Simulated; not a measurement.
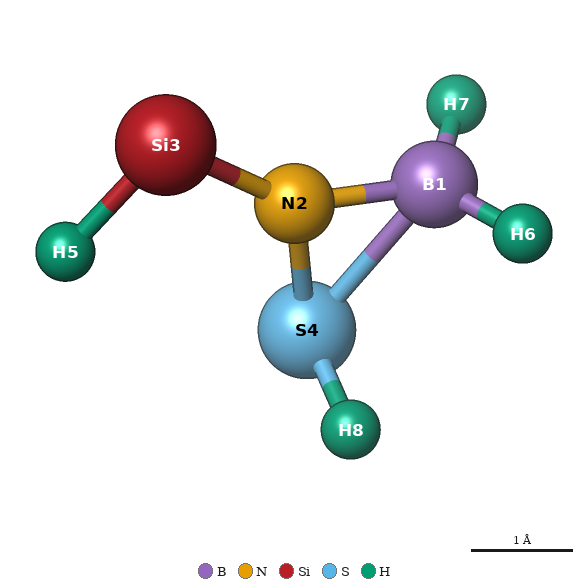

Numbered structure. The computed structure is the end point of a PBE0-D4/def2-TZVP optimisation. No frequency run is at hand to confirm it as a minimum.

What is the geometry at Si3?

Answer. Si3 has 2 neighbours (N2 at 1.71, H5 at 1.53 Å); the arrangement is bent.

What is the geometry at S4?

Answer. S4 has 3 neighbours (B1 at 2.06, N2 at 1.72, H8 at 1.35 Å); the arrangement is trigonal pyramidal.

What is the dihedral angle S4–B1–N2–Si3?

Answer. 175° in size, that is anti.

Time and hardware: the PBE0-D4/def2-TZVP run behind this (8 atoms in its input) took 52 s of wall time on 2 threads of Intel Xeon Platinum 8259CL. The host was shared with other jobs. The program was a development build.
